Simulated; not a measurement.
System: Ta.

Input file:

```
crystal:
  lattice:
    - [-1.6594539133, 1.6594539133, 1.6594539133]
    - [1.6594539133, -1.6594539133, 1.6594539133]
    - [1.6594539133, 1.6594539133, -1.6594539133]
  atoms:
    - { symbol: Ta, position: [0.0, 0.0, 0.0] }
scf:
  occupations: { method: gaussian, width: 0.05 }
output:
  forces: true
  stress: true
  eigenvalues: true
  optics: { nscf_kmesh: { grid: [28, 28, 28] } }
  write_density: true
  write_potential: true
  elf: true
  volumetric_format: npy
kpoints:
  mp_grid: { grid: [14, 14, 14] }
magnetization:
  noncollinear: true
  spin_orbit: true
hamiltonian:
  pseudopotentials: { kind: paw_fr, paw: { folder: soft_1 } }
```

Command:

```sh
dft run input.yaml --threads 8 --pin off --max-ram 24576MiB --backend cpu --events-out ev --progress --plain --runs-dir out
```

Below, planes, directions and counts refer to the conventional cell (a = 3.32 Å, b = 3.32 Å, c = 3.32 Å, α = 90.00°, β = 90.00°, γ = 90.00°).

Space group Im-3m; a generated structure, not necessarily the stable one; PAW files of the earlier set (soft_1).

These are results of DFT PBE, spin-orbit coupling, plane waves, PAW, not measurements.

**Predict the valence pseudo-density and electron localisation function between the atoms.**

Ta–Ta (2.87 Å): ρ at the midpoint is about 0.3 e/Å³; the ELF is about 0.30 at the midpoint; no shared electron pair shows on this line.

**Does the calculation give a band gap?**

It is gapless in this calculation (a metal or semimetal).

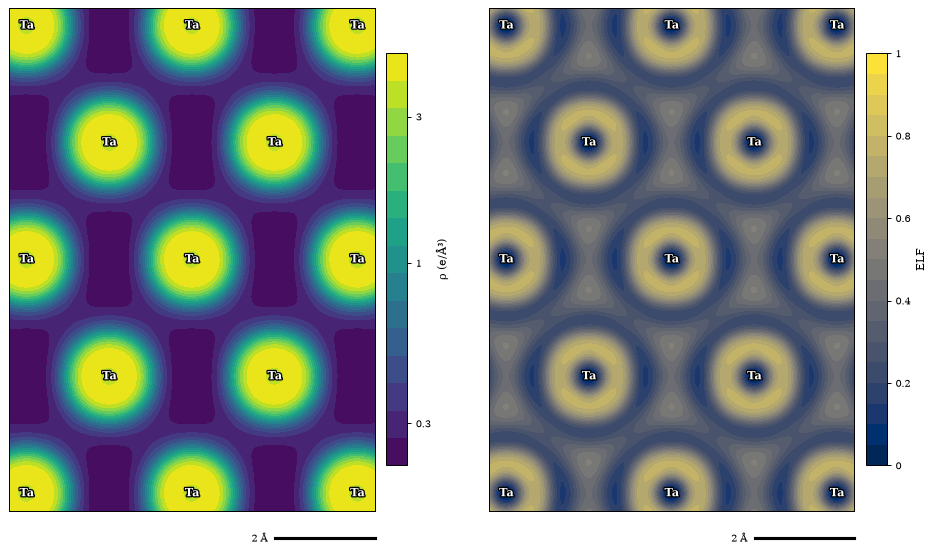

Computed valence pseudo-density and electron localisation function on the (101) plane of the conventional cell, in this order. 

The density is the valence pseudo-density of a PAW calculation; it isn't the true density close to the nuclei.

Time and hardware: the PBE single point with spin-orbit coupling behind this took 37 s (wall time) on 8 threads of Intel Xeon Platinum 8259CL (Skylake/Cascade Lake), with a peak memory of 2.8 GiB. The host was shared, so the time is rough. The program was a development build.
